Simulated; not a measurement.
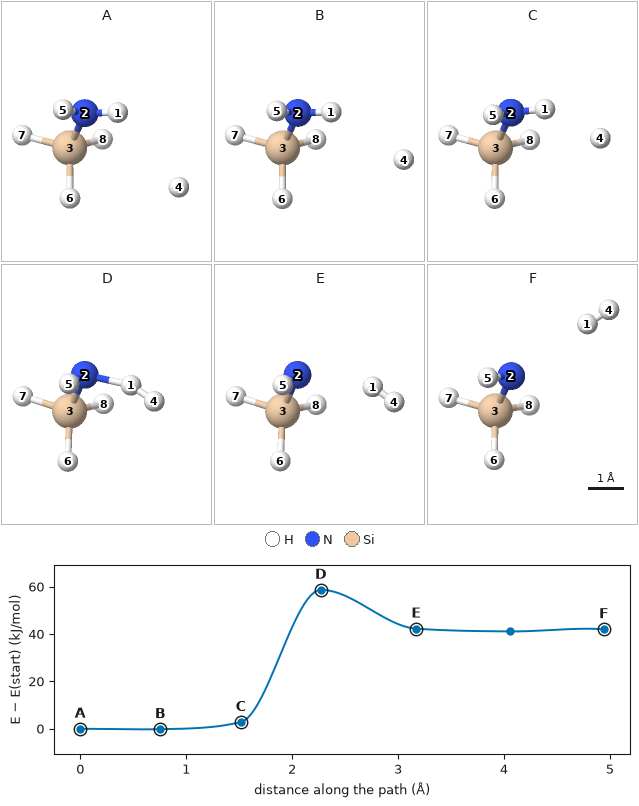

A search for the minimum-energy path of SiNH₆ (multiplicity 2), made up of SiNH$_{5}$ and H by the nudged elastic band. Images are numbered from 0 (start) to 6 (end). Frames A to F are images 0, 1, 2, 3, 4, 6. Style: ball-and-stick. Shown from a free direction.

These are results of UKS PBE0-D4/def2-SVP, not measurements.

Input file:
```yaml
crystal:
  periodic: [false, false, false]
  atoms:
    - {symbol: H, position_ang: [0.945606, -0.693227, 1.105243]}
    - {symbol: N, position_ang: [0.973777, 0.161078, 0.572213]}
    - {symbol: Si, position_ang: [-0.176810, 0.417266, -0.680821]}
    - {symbol: H, position_ang: [-1.478620, -2.297776, 1.090859]}
    - {symbol: H, position_ang: [1.253149, 0.934140, 1.154522]}
    - {symbol: H, position_ang: [-1.583110, 0.661239, -0.238931]}
    - {symbol: H, position_ang: [0.255498, 1.607961, -1.457414]}
    - {symbol: H, position_ang: [-0.189488, -0.790780, -1.545672]}
basis:
  gaussian: {orbitals: def2-SVP}
magnetization: {spin_polarized: true, initial_magnetization: 1}
hamiltonian: {xc: pbe0, dispersion: d4}
neb:
  images: 5
  climbing: true
  max_iterations: 40
  initial_path: idpp
  final_atoms:
    - {symbol: H, position_ang: [0.089759, -2.249702, 1.527810]}
    - {symbol: N, position_ang: [0.364274, 0.267867, 0.617903]}
    - {symbol: Si, position_ang: [-0.195349, 0.855602, -0.936101]}
    - {symbol: H, position_ang: [-0.002815, -2.958794, 1.749029]}
    - {symbol: H, position_ang: [0.817908, 1.001217, 1.167658]}
    - {symbol: H, position_ang: [-1.226606, 1.911428, -0.722268]}
    - {symbol: H, position_ang: [0.938137, 1.442170, -1.707212]}
    - {symbol: H, position_ang: [-0.785308, -0.269887, -1.696819]}
```

Command:
```bash
dft run in.yaml --threads 2 --pin off --events-out ev --progress --plain --max-ram 4352MiB
```

> Read off the barrier and say what moves.

A hydrogen atom shifts from one atom to another. Breaking: H1–N2 (1.01 → 1.43 at the top → 2.69 Å). Forming: H1–H4 (2.91 → 0.86 at the top → 0.75 Å). The energy climbs by 58.7 kJ/mol to image 3 and then falls by 16.6 kJ/mol, so the end point sits at +42.0 kJ/mol. The band converged in 18 iterations. The largest component of the band force went from 4.8 to 0.045 eV/Å. The climbing image converged on the top of the path. The largest force component is 0.25 eV/Å at the start and 0.54 eV/Å at the end; unless such forces sit on atoms held in place, that end is no minimum, and the barrier measured from it can be far off.

Limits of the set-up: the start holds two separate molecules, 2.9 Å apart at their closest, whose relative position is a soft coordinate.

The run took 2.8 min on 2 threads of Arm Neoverse V1 (shared host).
